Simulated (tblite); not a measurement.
# C$_{4}$H$_{5}$O$_{3}$S: geometry relaxation (part 2 of 2)

The same run, continued: C$_{4}$H$_{5}$O$_{3}$S, multiplicity 2, SMILES C=C[C](C=O)[SH](=O)=O; GFN2-xTB geometry optimisation, gas phase (tblite 0.8.0). It belongs to a series of runs on one base structure; here: H removed from sp3 C.

Geometry of the input (Å):
```
C  2.0686  0.4923  0.2360
C  1.1275  -0.2244  -0.4360
C  -0.1855  -0.3298  0.2320
C  -0.8161  -1.6439  0.1974
O  -1.9875  -1.8558  -0.1411
S  -1.2520  1.0353  -0.0384
O  -0.7858  2.3152  0.5644
O  -2.5770  0.7265  0.5852
H  1.7271  0.9173  1.1737
H  3.0599  0.6263  -0.1540
H  1.3531  -0.7063  -1.3788
H  -0.2674  -2.5615  0.5106
H  -1.4693  1.2093  -1.3687
```

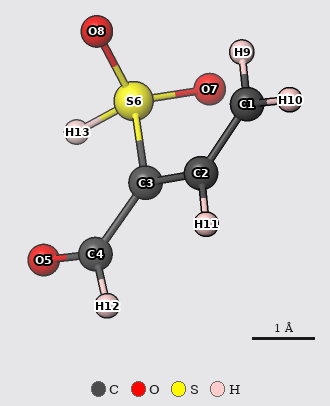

Fig. 1: The geometry at step 102 of the log (ball-and-stick view, seen at an oblique angle; atoms are numbered from 1 in the order of the input).

### Trajectory as extended XYZ, continued
```
13
Properties=species:S:1:pos:R:3:forces:R:3 step=70 energy=-718.66322
C     1.9753    0.7063    0.1830    0.0280   0.0080  -0.0040
C     1.2175   -0.4048   -0.0080    0.0100  -0.0200  -0.0120
C    -0.1729   -0.4153   -0.1379    0.0340  -0.0140  -0.0060
C    -0.9504   -1.5928   -0.3861    0.0490   0.0070  -0.0660
O    -2.1256   -1.5843   -0.6897   -0.0200   0.0390   0.0470
S    -1.2301    0.9924    0.2078    0.0410   0.0070   0.0370
O    -0.5530    2.2392   -0.0130   -0.0210  -0.0610  -0.0220
O    -1.8458    0.7612    1.4779    0.0160   0.0470  -0.0250
H     1.5356    1.6884    0.2009   -0.0620  -0.0070   0.0420
H     3.0437    0.6332    0.2962   -0.0080  -0.0190  -0.0150
H     1.7163   -1.3684   -0.1037   -0.0560   0.0500   0.0320
H    -0.3970   -2.5478   -0.2828   -0.0060  -0.0030  -0.0140
H    -2.2181    0.8932   -0.7622   -0.0050  -0.0350   0.0050
13
Properties=species:S:1:pos:R:3:forces:R:3 step=78 energy=-718.67401
C     1.9629    0.6997    0.2303    0.0220   0.0200   0.1000
C     1.2254   -0.4083   -0.0265   -0.0250  -0.0730  -0.1220
C    -0.1618   -0.4118   -0.1777   -0.0290  -0.0560   0.0740
C    -0.9477   -1.5810   -0.4136   -0.0890  -0.0490   0.0100
O    -2.1371   -1.5635   -0.6652    0.0050  -0.0030  -0.0100
S    -1.2119    0.9974    0.1846    0.0120  -0.0550  -0.0090
O    -0.5734    2.2307   -0.1710    0.0060   0.0640  -0.0970
O    -1.7184    0.8559    1.5134    0.0170  -0.0370   0.1010
H     1.4890    1.6628    0.3049    0.0350   0.0400   0.0180
H     3.0274    0.6297    0.3686    0.0250   0.0540  -0.0370
H     1.7285   -1.3615   -0.1738   -0.0260   0.0190   0.0600
H    -0.4096   -2.5450   -0.3153    0.0390   0.0200  -0.0420
H    -2.2778    0.7954   -0.6764    0.0070   0.0560  -0.0450
13
Properties=species:S:1:pos:R:3:forces:R:3 step=86 energy=-718.69134
C     1.9104    0.7010    0.3138   -0.0050  -0.0240   0.0240
C     1.2157   -0.4179   -0.0235    0.0300  -0.0090  -0.0470
C    -0.1688   -0.4472   -0.1955    0.0000   0.0310   0.0060
C    -0.9680   -1.6075   -0.4484    0.0150  -0.0140   0.0320
O    -2.1734   -1.5715   -0.6154    0.0950  -0.0340  -0.0120
S    -1.1624    1.0068    0.1382   -0.1130   0.0770   0.1210
O    -0.5879    2.1939   -0.4296   -0.0090  -0.0750  -0.0010
O    -1.4573    0.9949    1.5431    0.0290   0.0350  -0.1310
H     1.4077    1.6384    0.4810    0.0110  -0.0240  -0.0220
H     2.9825    0.6775    0.4143   -0.0210  -0.0090   0.0120
H     1.7581   -1.3435   -0.1921   -0.0390  -0.0330   0.0070
H    -0.4240   -2.5732   -0.4565    0.0130   0.0470  -0.0310
H    -2.3369    0.7489   -0.5474   -0.0070   0.0310   0.0420
13
Properties=species:S:1:pos:R:3:forces:R:3 step=94 energy=-718.70995
C     1.8777    0.6845    0.3856    0.0300   0.0380   0.0230
C     1.2053   -0.4287   -0.0025   -0.0920  -0.0420  -0.0270
C    -0.1783   -0.4543   -0.1877   -0.0080  -0.0570  -0.0070
C    -0.9585   -1.6090   -0.5006   -0.0120  -0.0460  -0.0120
O    -2.1718   -1.5926   -0.6044    0.0160  -0.0410  -0.0170
S    -1.1472    1.0231    0.1143    0.0630   0.0510  -0.0620
O    -0.6646    2.1143   -0.6832   -0.0200  -0.0220   0.0360
O    -1.2103    1.1867    1.5371   -0.0490   0.0850   0.0630
H     1.3525    1.5963    0.6150    0.0130  -0.0180  -0.0500
H     2.9500    0.6833    0.4778    0.0090  -0.0100   0.0380
H     1.7454   -1.3544   -0.1823   -0.0070   0.0410  -0.0190
H    -0.3921   -2.5495   -0.6431    0.0260   0.0160  -0.0090
H    -2.4125    0.7008   -0.3437    0.0310   0.0060   0.0430
13
Properties=species:S:1:pos:R:3:forces:R:3 step=102 energy=-718.72053
C     1.8742    0.6661    0.4208   -0.0040   0.0090   0.0070
C     1.1862   -0.4357    0.0240   -0.0030  -0.0050   0.0050
C    -0.1971   -0.4563   -0.1562    0.0080   0.0050   0.0060
C    -0.9472   -1.6063   -0.5527   -0.0180  -0.0070  -0.0030
O    -2.1610   -1.6385   -0.6324    0.0160   0.0090  -0.0140
S    -1.1490    1.0390    0.1278   -0.0090  -0.0360   0.0170
O    -0.7595    2.0437   -0.8176    0.0310   0.0110  -0.0120
O    -1.0958    1.3566    1.5253    0.0170   0.0170   0.0180
H     1.3644    1.5896    0.6361   -0.0040  -0.0110  -0.0240
H     2.9447    0.6405    0.5369   -0.0230   0.0050   0.0090
H     1.7190   -1.3643   -0.1591    0.0080   0.0160  -0.0160
H    -0.3377   -2.4979   -0.8002   -0.0130   0.0000   0.0090
H    -2.4456    0.6641   -0.1704   -0.0040  -0.0140  -0.0020
13
Properties=species:S:1:pos:R:3:forces:R:3 step=109 energy=-718.72189
C     1.8676    0.6708    0.4103    0.0070   0.0060  -0.0110
C     1.1853   -0.4385    0.0248   -0.0020   0.0010   0.0040
C    -0.1970   -0.4597   -0.1616    0.0040   0.0060   0.0040
C    -0.9492   -1.6094   -0.5559   -0.0130   0.0040  -0.0050
O    -2.1608   -1.6296   -0.6656    0.0020   0.0110  -0.0060
S    -1.1432    1.0361    0.1381    0.0120   0.0070   0.0060
O    -0.7367    2.0543   -0.7870   -0.0020  -0.0200   0.0010
O    -1.0979    1.3329    1.5407    0.0010  -0.0050  -0.0090
H     1.3558    1.6017    0.5806   -0.0070   0.0040   0.0100
H     2.9347    0.6474    0.5505   -0.0040   0.0020   0.0000
H     1.7216   -1.3668   -0.1454    0.0050  -0.0070  -0.0020
H    -0.3450   -2.5126   -0.7696    0.0010  -0.0050   0.0060
H    -2.4395    0.6738   -0.1776   -0.0040  -0.0030   0.0030
13
Properties=species:S:1:pos:R:3:forces:R:3 step=117 energy=-718.72247
C     1.8629    0.6707    0.4185    0.0040  -0.0020   0.0100
C     1.1864   -0.4397    0.0256    0.0010  -0.0020   0.0070
C    -0.1966   -0.4648   -0.1543    0.0020   0.0050  -0.0060
C    -0.9514   -1.6073   -0.5629    0.0060   0.0000  -0.0090
O    -2.1615   -1.6168   -0.6894   -0.0040  -0.0010  -0.0020
S    -1.1387    1.0336    0.1386   -0.0160  -0.0080   0.0190
O    -0.7464    2.0282   -0.8172   -0.0030   0.0130   0.0060
O    -1.0705    1.3596    1.5339    0.0070   0.0120  -0.0150
H     1.3446    1.5951    0.6048    0.0020   0.0030   0.0020
H     2.9302    0.6521    0.5573    0.0030   0.0060  -0.0090
H     1.7288   -1.3623   -0.1565   -0.0050  -0.0080  -0.0020
H    -0.3511   -2.5138   -0.7714    0.0010  -0.0170   0.0030
H    -2.4412    0.6659   -0.1445    0.0030   0.0000  -0.0050
13
Properties=species:S:1:pos:R:3:forces:R:3 step=125 energy=-718.72275
C     1.8642    0.6685    0.4229   -0.0040  -0.0030   0.0000
C     1.1865   -0.4402    0.0269    0.0000   0.0020   0.0000
C    -0.1961   -0.4631   -0.1572   -0.0010  -0.0010   0.0030
C    -0.9501   -1.6050   -0.5706    0.0040   0.0000   0.0000
O    -2.1576   -1.6076   -0.7201   -0.0040  -0.0020  -0.0020
S    -1.1403    1.0335    0.1412    0.0000   0.0050  -0.0080
O    -0.7633    2.0241   -0.8251    0.0010   0.0010   0.0050
O    -1.0545    1.3701    1.5328   -0.0050   0.0010  -0.0010
H     1.3464    1.5930    0.6107    0.0010   0.0010   0.0020
H     2.9318    0.6502    0.5593    0.0000   0.0010  -0.0040
H     1.7272   -1.3631   -0.1595   -0.0010  -0.0010   0.0010
H    -0.3536   -2.5197   -0.7540    0.0030  -0.0040   0.0000
H    -2.4448    0.6598   -0.1251    0.0060   0.0000   0.0060
```

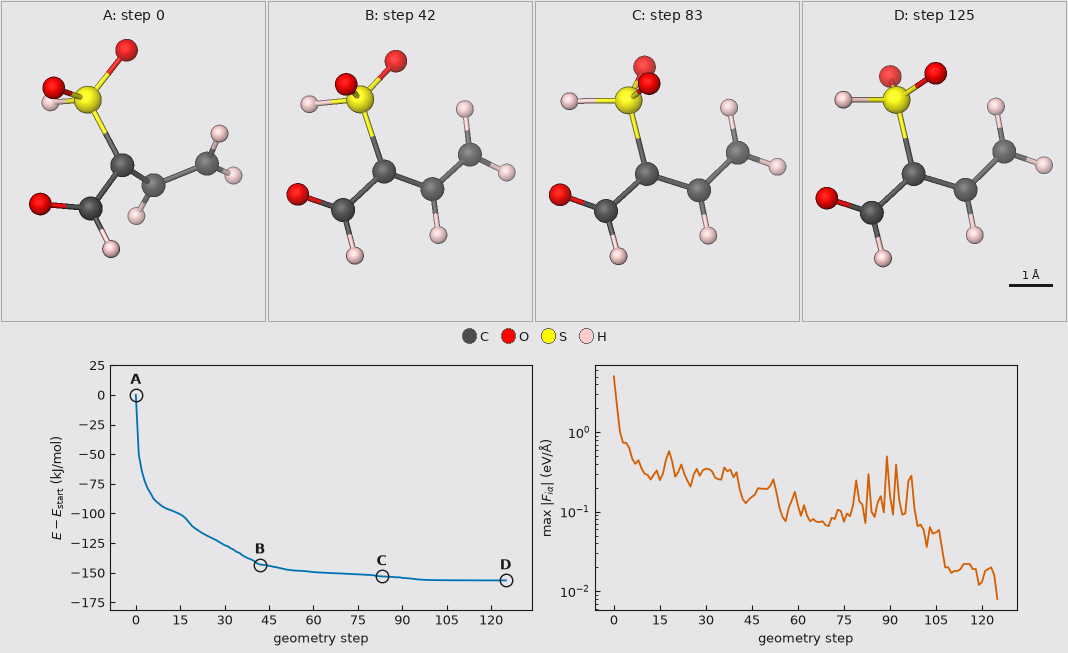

Fig. 2: Frames of the relaxation (ball-and-stick view, seen at a tilt) above the curves, on which the letters mark them (steps are counted from 0).

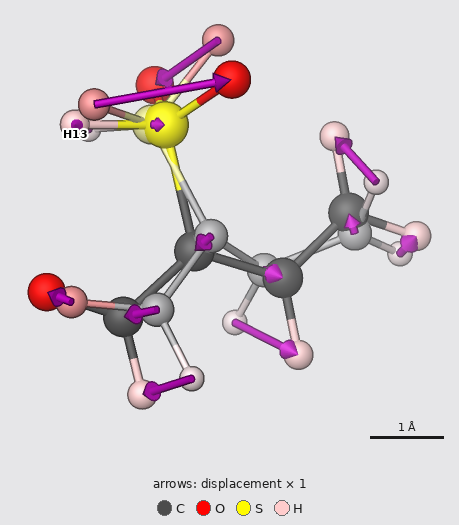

Fig. 3: Start (faint) and end (solid) with the displacements as pink arrows, at true length (ball-and-stick view, seen at a tilt). The two geometries are laid on each other by the best rigid fit. The atom that moves furthest after the best rigid fit is O8 (1.95 Å). By element the largest moves are O 1.95 Å, H 1.75 Å, C 0.67 Å, S 0.21 Å. Distances before and after: C2–C3 1.477 → 1.395 Å, S6–O8 1.497 → 1.434 Å, S6–O7 1.490 → 1.434 Å, C3–S6 1.753 → 1.795 Å. Among the angles that change: O7–S6–O8 106.6° → 118.4°, C2–C3–C4 116.0° → 125.0°, C1–C2–C3 115.4° → 123.1°. The energy falls by 156.4 kJ/mol in 125 geometry steps. Largest force component: 5.1 eV/Å at the start, 0.008 eV/Å at the end. (Atoms are counted from 1 in the order of the input.)

### Key numbers

| quantity | value |
| --- | --- |
| outcome | converged |
| total energy | −718.7227 eV |
| wall time | 0.63 s |
| peak memory | 0.18 GiB |

Hardware: one thread of Arm Neoverse V2. The host was shared with other jobs.
